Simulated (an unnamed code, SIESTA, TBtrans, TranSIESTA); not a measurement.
# Transport through two Ir(100) faces with their outer planes 3.9 Å apart

A study of how the conductance of two Ir(100) faces with their outer planes 3.9 Å apart changes with the level of theory. The current runs along the third cell vector; the first and last atoms are layers of the leads.

Method: PBE, numerical atomic orbitals (DZP), PseudoDojo norm-conserving files converted to PSML; other levels are named step by step, in the first sound run; inputs show where later runs differ, in SIESTA 5.4.2, TranSIESTA 5.4.2, TBtrans 5.4.2 and the unnamed code.

### 1. The structure

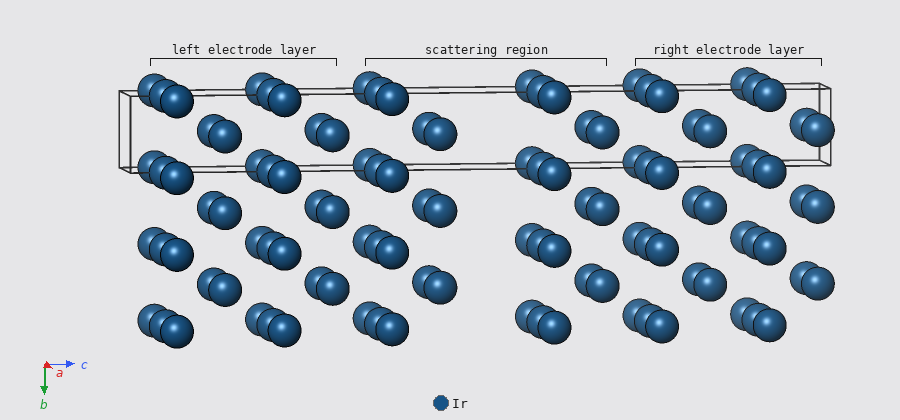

The starting structure, seen from the side, with the c axis across the page (iridium blue). 2×3×1 cells are drawn. Some periodic images of atoms are drawn too.

The cell holds 12 atoms: 12 Ir. Cell: a = 2.737 Å, b = 2.737 Å, c = 25.185 Å, α = 90.0°, β = 90.0°, γ = 90.0°. Regions: left electrode layer, 4 atoms (4 Ir); scattering region, 4 atoms (4 Ir); right electrode layer, 4 atoms (4 Ir). The structure's axis is c.

Structure file:

```xyz
12
Lattice="2.7365 0.0000 0.0000 0.0000 2.7365 0.0000 0.0000 0.0000 25.1850" Properties=species:S:1:pos:R:3 pbc="T T T"
Ir    0.0000    0.0000    0.9675
Ir    1.3683    1.3683    2.9025
Ir    0.0000    0.0000    4.8375
Ir    1.3683    1.3683    6.7725
Ir    0.0000    0.0000    8.7075
Ir    1.3683    1.3683   10.6425
Ir    0.0000    0.0000   14.5425
Ir    1.3683    1.3683   16.4775
Ir    0.0000    0.0000   18.4125
Ir    1.3683    1.3683   20.3475
Ir    0.0000    0.0000   22.2825
Ir    1.3683    1.3683   24.2175
```

### 2. The electrode

The half-infinite leads enter through self-energies, which come from the Hamiltonian of one bulk principal layer. This run also gives the lead's Fermi level, to which the junction is matched.

Input file ELEC.fdf:

```
SystemLabel ELEC
NumberOfAtoms 4
NumberOfSpecies 1
%block ChemicalSpeciesLabel
  1 77 Ir
%endblock ChemicalSpeciesLabel
LatticeConstant 1.0 Ang
%block LatticeVectors
  2.736503 0.000000 0.000000
  0.000000 2.736503 0.000000
  0.000000 0.000000 7.740000
%endblock LatticeVectors
AtomicCoordinatesFormat Ang
%block AtomicCoordinatesAndAtomicSpecies
  0.000000 0.000000 0.967500 1
  1.368252 1.368252 2.902500 1
  0.000000 0.000000 4.837500 1
  1.368252 1.368252 6.772500 1
%endblock AtomicCoordinatesAndAtomicSpecies
XC.Functional GGA
XC.Authors PBE
PAO.BasisSize DZP
PAO.EnergyShift 0.01 Ry
PAO.SplitNorm 0.15
Mesh.Cutoff 300 Ry
ElectronicTemperature 300 K
Spin non-polarized
MaxSCFIterations 200
SCF.MustConverge true
SCF.DM.Tolerance 0.0001
SCF.H.Tolerance 0.001 eV
SCF.Mixer.Method Pulay
SCF.Mixer.Weight 0.05
SCF.Mixer.History 10
WriteMullikenPop 1
%block kgrid.MonkhorstPack
  10 0 0 0.0
  0 10 0 0.0
  0 0 12 0.0
%endblock kgrid.MonkhorstPack
Diag.ParallelOverK true
TS.HS.Save true
TS.DE.Save true
```

Started as:

```
OMP_NUM_THREADS=1 mpirun -n 4 siesta ELEC.fdf > dzp.lead.out
```

What it wrote:

```text
[set-up: chosen lines alone; mixer, timer, moment and ruler lines and repeats of a warning are left out throughout]
                           *  WELCOME TO SIESTA  *
reinit: Reading from file ELEC.fdf
reinit: System Label: ELEC
Semicore shell(s) with  8 electrons included in the valence for Ir
%block PAO.Basis                 # Define Basis set
# WARNING: This information might be incomplete!
Ir                    5                    # Species label, number of l-shells
 n=5   0   1                         # n, l, Nzeta
   2.552
   1.000
 n=6   0   2                         # n, l, Nzeta
   5.960      4.325
   1.000      1.000
 n=5   1   1                         # n, l, Nzeta
   3.009
   1.000
 n=6   1   1                         # n, l, Nzeta
   5.960
   1.000
 n=5   2   2                         # n, l, Nzeta
   4.830      3.273
   1.000      1.000
%endblock PAO.Basis
siesta: System type = bulk
initatomlists: Number of atoms, orbitals, and projectors:      4    76   128
redata: Spin configuration                          = none
redata: Mesh Cutoff                                 =   300.0000 Ry
redata: Max. number of SCF Iter                     =      200
Total number of electrons:    68.000000
siesta: k-grid: Number of k-points = 660
Attempting to read DM from file... Failed...
InitMesh: MESH = 30 x 30 x 90 = 81000
InitMesh: Mesh cutoff (required, used) =   300.000   332.164 Ry
[...]
iscf     Eharris(eV)        E_KS(eV)     FreeEng(eV)     dDmax    Ef(eV) dHmax(eV)
   scf:    1   -12601.158330   -12523.046678   -12523.052631  1.847094  0.720725  8.625187
   scf:    2   -12525.442829   -12524.259166   -12524.265096  0.062214  0.532031  7.823902
   scf:    3   -12532.527719   -12529.771953   -12529.779917  0.583396 -1.347744  0.093599
   scf:    4   -12529.776666   -12529.775444   -12529.783326  0.013211 -1.295504  0.214638
   scf:    5   -12529.782070   -12529.778913   -12529.787027  0.020037 -1.317840  0.014575
   scf:    6   -12529.778725   -12529.778833   -12529.786940  0.001241 -1.313938  0.032857
   scf:    7   -12529.778987   -12529.778929   -12529.787034  0.002533 -1.322935  0.004327
mix: Pulay -- inversion failed, > SVD [rank/size] 4 / 6
   scf:    8   -12529.778929   -12529.778929   -12529.787034  0.000047 -1.323081  0.003937
   scf:    9   -12529.778929   -12529.778929   -12529.787034  0.000033 -1.323178  0.003706
   scf:   10   -12529.778928   -12529.778929   -12529.787034  0.000031 -1.323270  0.003487
   scf:   11   -12529.778928   -12529.778928   -12529.787034  0.000030 -1.323358  0.003279
   scf:   12   -12529.778930   -12529.778929   -12529.787034  0.000424 -1.324586  0.000431
   scf:   13   -12529.778924   -12529.778927   -12529.787035  0.000067 -1.324814  0.000237
SCF Convergence by DM+H criterion
max |DM_out - DM_in|         :     0.0000666702
max |H_out - H_in|      (eV) :     0.0002370957
SCF cycle converged after 13 iterations
[...]
siesta: E_KS(eV) =           -12529.7789
[...]
Max    0.004211    constrained
[...]
siesta: Final energy (eV):
siesta:  Band Struct. =   -2172.976314
siesta:       Kinetic =    3496.136585
siesta:       Hartree =    1615.986681
siesta:         Edftu =       0.000000
siesta:       Eso     =       0.000000
siesta:    Ext. field =       0.000000
siesta:         Exch. =   -2228.633780
siesta:         Corr. =    -148.834279
siesta:     Bulk bias =       0.000000
siesta:   Exch.-corr. =   -2377.468058
siesta:  Ion-electron =   -7206.235907
siesta:       Ion-ion =   -8058.198227
siesta:       Ekinion =       0.000000
siesta: D3 dispersion =       0.000000
siesta:         Total =  -12529.778927
siesta:         Fermi =      -1.324814
[...]
WARNING: BASIS_ENTHALPY and BASIS_HARRIS_ENTHALPY files are deprecated. They will be removed in future releases.
[...]
Mulliken Atomic Populations:
Atom #   charge [q] valence [e]  Species
     1     0.000002   16.999998  Ir
     2    -0.000002   17.000002  Ir
     3     0.000002   16.999998  Ir
     4    -0.000002   17.000002  Ir
--------------------
 Total    -0.000000
[...]
Job completed
Job completed
```

Wall time 16 s (4 MPI ranks of Arm Neoverse V2, shared host); peak memory 0.67 GiB.

Numbers from this step:

- free energy: -12529.7870 eV
- Fermi energy: -1.325 eV
- orbitals: 76
- largest coupling past the next principal layer: 0 eV

SIESTA lists orbital radii in bohr. The longest on the lead's atoms, 5.96 bohr, is 3.15 Å, so two such orbitals overlap up to 6.31 Å; the nearest atoms of layers two apart are 9.87 Å apart. The projectors of the pseudopotentials let the Hamiltonian reach a little farther than the overlap.

The open system couples each principal layer to its neighbours alone. The stored Hamiltonian has no element past the next layer.

[end of part 1 of 4]

[Logs are printed without paths, hosts, clocks, repeated set-up lines and the standing remarks that a program may print on its own settings, such as how far it seeks lower states.]

[Hosts, paths, dates, database ids (printed as entryN), source tags and the programs' standing remarks are cut or masked in the printed files.]

[The hand estimate by Mott's formula is printed only where it lies within 25 % of the full integral.]
